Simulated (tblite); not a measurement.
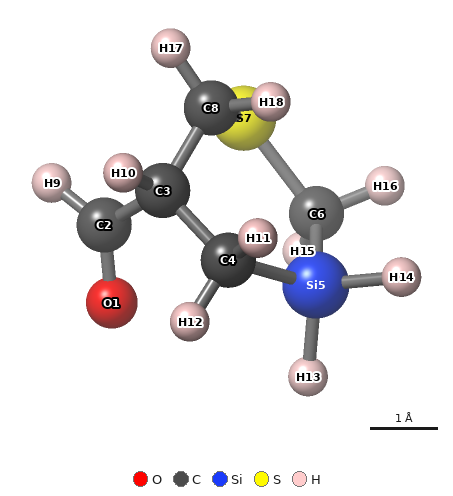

Fig. 1: The starting structure (ball-and-stick view, seen at a tilt; atoms are numbered from 1 in the order of the input). Bond lengths as drawn: C–C 1.46 to 1.52 Å, C–H 1.09 to 1.12 Å, C–O 1.25 Å, C–S 1.81 to 1.82 Å, C–Si 1.84 to 1.85 Å and H–Si 1.47 to 1.48 Å.

Geometry relaxation, with input and output: C5H10OSSi

- system: C5H10OSSi
- method: GFN2-xTB geometry optimisation, gas phase (tblite 0.8.0)

It belongs to a series of runs on one base structure; here: CH2 inserted into a Si-C bond.

Input file:
```
{"job": {"kind": "relax", "xc": "GFN2-xTB", "basis": "xTB"}, "charge": 0, "multiplicity": 1}
O      1.401500    -0.707100     1.739800
C      1.734100     0.122400     0.870700
C      1.230800     0.004000    -0.493400
C      0.298800    -1.173500    -0.598200
Si    -1.345900    -0.976800     0.194400
C     -1.678400     0.703400     0.889600
S     -0.456500     1.961500     0.401000
C      0.518400     1.262300    -0.958900
H      2.436000     0.930800     1.131800
H      2.075800    -0.159500    -1.165800
H      0.181500    -1.396600    -1.694400
H      0.830400    -2.050600    -0.146700
H     -1.494300    -1.938700     1.292200
H     -2.370200    -1.307200    -0.823900
H     -1.792200     0.686600     1.998700
H     -2.655000     1.053500     0.462600
H      1.219300     2.037100    -1.300900
H     -0.143000     0.954900    -1.810200
```

The first line tells a small driver script what to run in tblite; the rest is the geometry in Å.

Hardware: 1 CPU thread, shared host.

Command:
```bash
OMP_NUM_THREADS=1 python <driver script> task.json out
```

What the program printed:
```
step      E/eV     max force
  0    -674.69509    3.938
  1    -674.87342    4.540
  2    -674.99460    0.866
  3    -675.02287    0.438
  4    -675.08628    0.576
  5    -675.10361    0.429
  6    -675.11769    0.291
  7    -675.12646    0.226
  8    -675.13400    0.271
  9    -675.13859    0.208
 10    -675.14227    0.196
 11    -675.14571    0.157
 12    -675.14948    0.164
 13    -675.15327    0.144
 14    -675.15692    0.179
 15    -675.16051    0.178
 16    -675.16433    0.179
 17    -675.16850    0.169
 18    -675.17283    0.163
 19    -675.17704    0.216
 20    -675.18124    0.230
 21    -675.18568    0.175
 22    -675.18992    0.136
 23    -675.19314    0.117
 24    -675.19542    0.119
 25    -675.19766    0.118
 26    -675.20071    0.163
 27    -675.20489    0.189
 28    -675.20986    0.210
 29    -675.21529    0.220
 30    -675.22224    0.258
 31    -675.23302    0.293
 32    -675.24669    0.360
 33    -675.26235    0.310
 34    -675.27182    0.298
 35    -675.27778    0.447
 36    -675.28862    0.240
 37    -675.29626    0.165
 38    -675.30330    0.115
 39    -675.30770    0.139
 40    -675.30939    0.099
 41    -675.31080    0.083
 42    -675.31220    0.077
 43    -675.31320    0.072
 44    -675.31403    0.073
 45    -675.31481    0.068
 46    -675.31557    0.050
 47    -675.31622    0.053
 48    -675.31675    0.053
 49    -675.31727    0.071
 50    -675.31785    0.073
 51    -675.31842    0.055
 52    -675.31884    0.048
 53    -675.31909    0.032
 54    -675.31925    0.033
 55    -675.31942    0.035
 56    -675.31964    0.050
 57    -675.31993    0.060
 58    -675.32029    0.054
 59    -675.32066    0.048
 60    -675.32099    0.042
 61    -675.32128    0.039
 62    -675.32159    0.041
 63    -675.32191    0.045
 64    -675.32224    0.054
 65    -675.32259    0.054
 66    -675.32296    0.042
 67    -675.32335    0.049
 68    -675.32371    0.041
 69    -675.32400    0.036
 70    -675.32427    0.034
 71    -675.32459    0.039
 72    -675.32491    0.043
 73    -675.32510    0.024
 74    -675.32518    0.015
 75    -675.32521    0.013
 76    -675.32525    0.021
 77    -675.32530    0.029
 78    -675.32535    0.027
 79    -675.32539    0.015
 80    -675.32540    0.007
```

Trajectory as extended XYZ (Å, eV, eV/Å), 6 of the 81 frames kept, from step=0 to step=80:
```
18
Properties=species:S:1:pos:R:3:forces:R:3 step=0 energy=-674.69509
O     1.4015   -0.7071    1.7398    0.8940   2.1450  -1.6820
C     1.7341    0.1224    0.8707   -0.5410  -2.0350   3.3280
C     1.2308    0.0040   -0.4934   -0.0450   0.2320  -1.1490
C     0.2988   -1.1735   -0.5982    1.4480  -1.5290  -1.4660
Si   -1.3459   -0.9768    0.1944   -1.1770  -1.5480   0.4740
C    -1.6784    0.7034    0.8896   -1.1820   1.0720   0.1920
S    -0.4565    1.9615    0.4010    0.0120   0.7040   0.4870
C     0.5184    1.2623   -0.9589   -0.3810  -0.4080  -0.7980
H     2.4360    0.9308    1.1318   -0.1160   0.0040  -0.1830
H     2.0758   -0.1595   -1.1658    0.3710  -0.0270  -0.0700
H     0.1815   -1.3966   -1.6944    0.0650   0.0260   0.8740
H     0.8304   -2.0506   -0.1467   -0.4850   0.5370  -0.4760
H    -1.4943   -1.9387    1.2922    0.0230   0.0400  -0.0030
H    -2.3702   -1.3072   -0.8239    0.0770   0.1620   0.0470
H    -1.7922    0.6866    1.9987    0.3600   0.2440  -0.8800
H    -2.6550    1.0535    0.4626    0.6790  -0.0900   0.4990
H     1.2193    2.0371   -1.3009   -0.3580  -0.0920   0.2800
H    -0.1430    0.9549   -1.8102    0.3550   0.5620   0.5260
18
Properties=species:S:1:pos:R:3:forces:R:3 step=16 energy=-675.16433
O     1.3453   -0.5820    1.8185   -0.0770   0.1030  -0.1030
C     1.6620    0.1356    0.9105   -0.0580  -0.1210   0.0560
C     1.2158   -0.0386   -0.5254   -0.0030  -0.0570   0.0150
C     0.3342   -1.2704   -0.6735   -0.1290   0.0410   0.0350
Si   -1.3484   -1.0552    0.2054    0.0080  -0.0770   0.0120
C    -1.6593    0.7274    0.8410   -0.0130  -0.1210   0.0120
S    -0.3978    1.9849    0.4743    0.0780  -0.1030  -0.0090
C     0.4975    1.2461   -0.9352    0.1490  -0.0330  -0.0940
H     2.3558    0.9807    1.0460    0.0310   0.1010   0.0870
H     2.1265   -0.1570   -1.1294   -0.0080   0.0330  -0.0260
H     0.1816   -1.4730   -1.7329   -0.0040   0.0280  -0.0470
H     0.8619   -2.1322   -0.2637   -0.0200   0.0350   0.0130
H    -1.4799   -1.9600    1.3430    0.0320  -0.0030   0.0150
H    -2.4006   -1.3095   -0.7989    0.0470   0.0220   0.0470
H    -1.7212    0.7180    1.9272   -0.0200   0.0110   0.0110
H    -2.6070    1.1039    0.4589    0.0060   0.0500  -0.0030
H     1.2182    2.0131   -1.2151   -0.0220   0.0640  -0.0630
H    -0.1934    1.0745   -1.7622    0.0030   0.0290   0.0430
18
Properties=species:S:1:pos:R:3:forces:R:3 step=32 energy=-675.24669
O     0.8620   -0.5392    1.7465    0.1650   0.2910  -0.1340
C     1.4099    0.1851    0.9345   -0.1370  -0.1850  -0.0510
C     1.2240   -0.0398   -0.5748   -0.0450   0.2400   0.0470
C     0.3337   -1.2608   -0.7472    0.1870   0.1950  -0.0760
Si   -1.2284   -1.1021    0.3224    0.2280   0.1600   0.0800
C    -1.5327    0.7227    0.8511   -0.0270   0.1180   0.0050
S    -0.1942    1.9097    0.5355   -0.1330  -0.2060  -0.0990
C     0.5258    1.2443   -1.0228    0.0130   0.1570   0.0690
H     2.1958    0.9187    1.1967   -0.1730  -0.2440   0.1110
H     2.2123   -0.1830   -1.0424   -0.2400   0.0910  -0.0210
H     0.0778   -1.3883   -1.7953    0.0840  -0.0460  -0.0830
H     0.9079   -2.1250   -0.4228   -0.0680  -0.1410  -0.1000
H    -1.2881   -2.0469    1.4111   -0.0020  -0.0750   0.2650
H    -2.3578   -1.3786   -0.5789   -0.1510   0.0240  -0.1080
H    -1.7018    0.7638    1.9259    0.0700   0.0510  -0.0450
H    -2.4044    1.1601    0.3661   -0.0400  -0.1390  -0.0010
H     1.1997    2.0459   -1.3301    0.1230  -0.2060  -0.0960
H    -0.2502    1.1196   -1.7872    0.1460  -0.0850   0.2390
18
Properties=species:S:1:pos:R:3:forces:R:3 step=48 energy=-675.31675
O     0.6966   -0.5483    1.6980   -0.0020  -0.0460   0.0250
C     1.3211    0.1820    0.9391   -0.0020   0.0200   0.0050
C     1.2251   -0.0215   -0.5770   -0.0080   0.0100   0.0070
C     0.3533   -1.2419   -0.7926   -0.0270  -0.0010  -0.0150
Si   -1.1314   -1.1106    0.4007   -0.0450   0.0110   0.0260
C    -1.5038    0.7327    0.8405    0.0120   0.0190  -0.0020
S    -0.1716    1.9057    0.5207   -0.0070   0.0060   0.0170
C     0.5302    1.2517   -1.0405    0.0100   0.0190   0.0190
H     2.1332    0.8137    1.3123    0.0290   0.0330  -0.0160
H     2.2209   -0.1343   -1.0189    0.0000   0.0040   0.0020
H     0.0593   -1.3091   -1.8366   -0.0280  -0.0160  -0.0320
H     0.9189   -2.1410   -0.5549    0.0150   0.0020  -0.0320
H    -1.2354   -2.0425    1.5089   -0.0070  -0.0070   0.0300
H    -2.3126   -1.3750   -0.4728    0.0200  -0.0260  -0.0070
H    -1.6820    0.8287    1.9089   -0.0190  -0.0050  -0.0120
H    -2.3832    1.1061    0.3213    0.0190  -0.0030  -0.0120
H     1.2206    2.0110   -1.4030    0.0050   0.0120  -0.0090
H    -0.2681    1.0991   -1.7657    0.0340  -0.0330   0.0040
18
Properties=species:S:1:pos:R:3:forces:R:3 step=64 energy=-675.32224
O     0.7020   -0.5602    1.6992   -0.0070   0.0050   0.0090
C     1.3185    0.1836    0.9428    0.0150  -0.0260   0.0020
C     1.2246   -0.0225   -0.5748    0.0060   0.0240   0.0120
C     0.3356   -1.2299   -0.8025    0.0100   0.0180   0.0010
Si   -1.1178   -1.1257    0.4351   -0.0150  -0.0060  -0.0160
C    -1.5024    0.7304    0.8196    0.0080  -0.0090  -0.0040
S    -0.1554    1.8956    0.5383   -0.0180  -0.0100   0.0170
C     0.5453    1.2602   -1.0302   -0.0150   0.0230  -0.0050
H     2.1338    0.8138    1.3151    0.0000  -0.0150  -0.0190
H     2.2208   -0.1426   -1.0133    0.0000  -0.0140  -0.0040
H     0.0024   -1.2541   -1.8380    0.0070  -0.0260   0.0000
H     0.9022   -2.1417   -0.6223   -0.0070   0.0020  -0.0070
H    -1.2246   -2.0288    1.5683    0.0100   0.0000   0.0030
H    -2.2957   -1.4453   -0.4304    0.0140   0.0330   0.0410
H    -1.7296    0.8449    1.8768   -0.0290   0.0100  -0.0230
H    -2.3537    1.0967    0.2506    0.0130  -0.0140   0.0090
H     1.2387    2.0169   -1.3915    0.0160   0.0180   0.0140
H    -0.2535    1.1149   -1.7545   -0.0070  -0.0120  -0.0310
18
Properties=species:S:1:pos:R:3:forces:R:3 step=80 energy=-675.32540
O     0.7133   -0.5705    1.6960    0.0040   0.0000   0.0050
C     1.3262    0.1752    0.9378    0.0010   0.0060   0.0000
C     1.2203   -0.0213   -0.5794   -0.0020   0.0000   0.0030
C     0.3203   -1.2215   -0.8060    0.0000  -0.0020  -0.0040
Si   -1.1065   -1.1372    0.4651    0.0040   0.0000  -0.0010
C    -1.5084    0.7245    0.7997    0.0020   0.0030   0.0000
S    -0.1530    1.8862    0.5573    0.0040   0.0000   0.0030
C     0.5550    1.2748   -1.0184   -0.0010   0.0020  -0.0020
H     2.1474    0.8003    1.3042   -0.0010  -0.0040   0.0030
H     2.2120   -0.1506   -1.0263   -0.0050  -0.0040   0.0010
H    -0.0335   -1.2345   -1.8348   -0.0020  -0.0030  -0.0040
H     0.8878   -2.1373   -0.6515   -0.0010  -0.0010   0.0030
H    -1.1869   -2.0322    1.6071   -0.0050  -0.0040  -0.0020
H    -2.3046   -1.4721   -0.3635    0.0060   0.0010   0.0010
H    -1.8010    0.8656    1.8366   -0.0010   0.0010   0.0000
H    -2.3261    1.0739    0.1739   -0.0010  -0.0040  -0.0010
H     1.2623    2.0326   -1.3508   -0.0010   0.0050  -0.0030
H    -0.2333    1.1504   -1.7586   -0.0020   0.0020  -0.0030
```

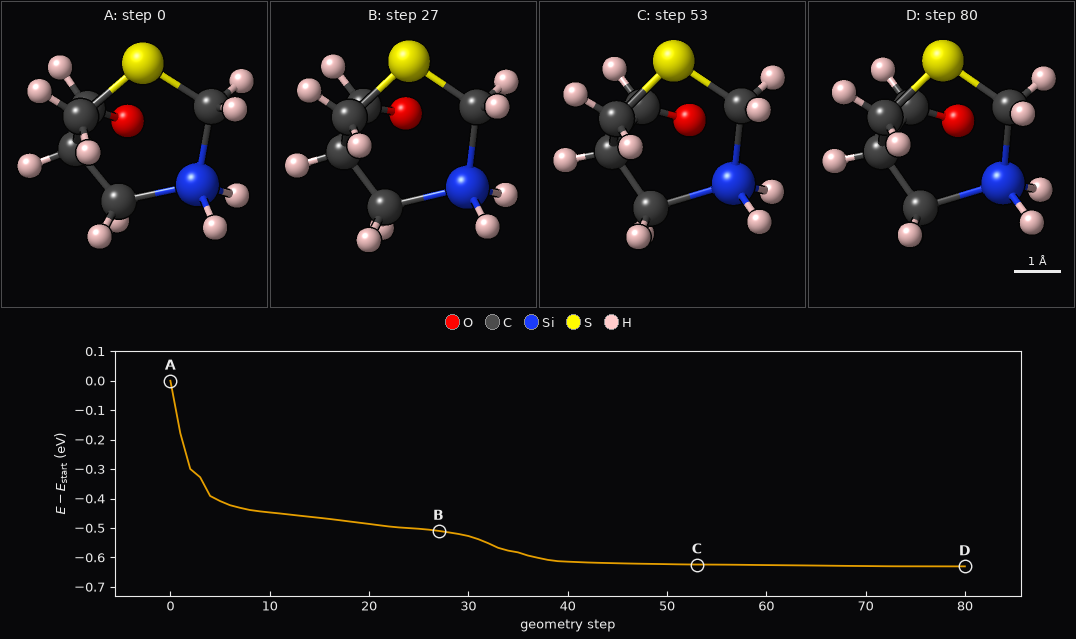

Fig. 2: Frames of the relaxation (ball-and-stick view, seen at a tilt) above the curves, on which the letters mark them (steps are counted from 0).

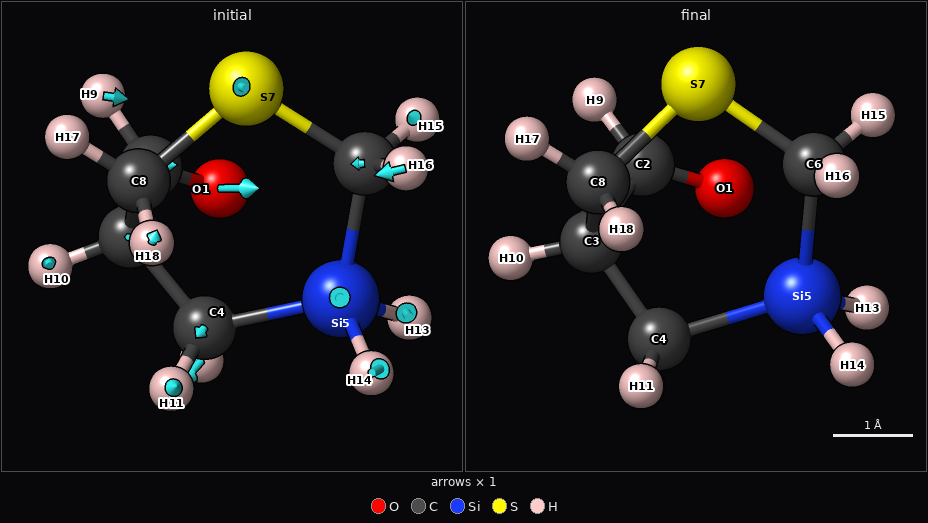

Fig. 3: Before (left) and after (right) the relaxation, at one scale (ball-and-stick view, seen at a tilt). The teal arrows give the displacements, at true length. After 80 geometry steps the energy has fallen by 0.630 eV. The largest force component goes from 3.3 to 0.006 eV/Å. The largest move after the best rigid fit is that of O1, 0.70 Å. By element the largest moves are O 0.70 Å, H 0.52 Å, C 0.42 Å, Si 0.40 Å, S 0.34 Å. Among the contacts that change: Si5–C6 1.848 → 1.934 Å, C4–Si5 1.836 → 1.913 Å, C2–C3 1.459 → 1.534 Å, C4–H11 1.125 → 1.088 Å. Among the angles that change: C4–Si5–H13 110.1° → 122.4°, C6–Si5–H14 109.7° → 98.3°, C2–C3–C8 112.4° → 101.9°. (Atoms are counted from 1 in the order of the input.)

Results in brief:

- outcome: converged
- total energy: −675.3254 eV
- wall time: 0.57 s
- peak memory: 0.18 GiB

Hardware used: one thread of Intel Xeon 6975P-C. The machine was shared with other jobs.
